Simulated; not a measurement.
## How methods differ on InNH3 (SMILES [NH2][InH])

InNH3 has 5 atoms, charge 0, and is taken as a doublet. SMILES: `[NH2][InH]`. Geometry: optimised at wB97X-V/def2-SVP. This is one conformer, not always the lowest.

```
atom    x (Å)    y (Å)    z (Å)
   N  -0.1783  -0.7750   0.1637
  In   0.8160   0.9833   0.3417
   H  -0.9169  -0.9477  -0.5130
   H  -0.0156  -1.5951   0.7388
   H   0.3447   2.2606  -0.7727
```

Quantity: the dissociation energy of the H3–N1 bond into doublet H and singlet InNH2 (shapes relaxed at wB97X-V/def2-SVP, no zero-point term), in eV. The values are calculated.

```csv
level,kind,program,value (eV),CPU time (all runs)
UHF/def2-TZVPP (core potential),Hartree–Fock,unnamed code,4.26,3 s
USVWN5/def2-TZVPP (core potential),LDA,unnamed code,3.89,2.9 s
UBLYP/def2-TZVPP (core potential),GGA,unnamed code,3.58,5.9 s
U-r2SCAN/def2-TZVPP (core potential),meta-GGA,unnamed code,3.84,11 s
UB3LYP/def2-TZVPP (core potential),global hybrid,unnamed code,3.86,6.5 s
U-wB97M-V/def2-TZVPP (core potential),range-separated hybrid,unnamed code,4.01,26 s
UB2PLYP/def2-TZVPP (core potential),double hybrid,unnamed code,3.70,16 s
RPA@PBE/def2-TZVPP (core potential),RPA,unnamed code,3.62,12 s
```

Spin-orbit coupling, which can split open shells on such heavy atoms by tenths of an eV, is left out. The values span 3.58 to 4.26 eV. A fragment with an even electron count was run as a singlet and may have a lower triplet. Measured bond enthalpies also hold zero-point and thermal terms, a few tenths of an eV less. Times are those of the runs behind each value, whatever else they computed, on shared processors: orders of magnitude only.

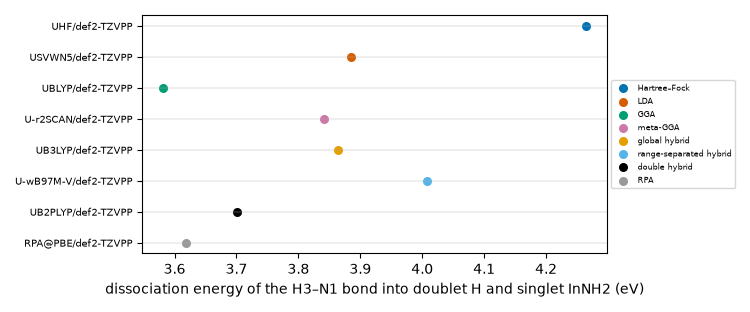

The values of the table, level by level.

Hardware for the timed run behind this: one thread of Arm Neoverse V1. The host was shared, and the program was a development build.
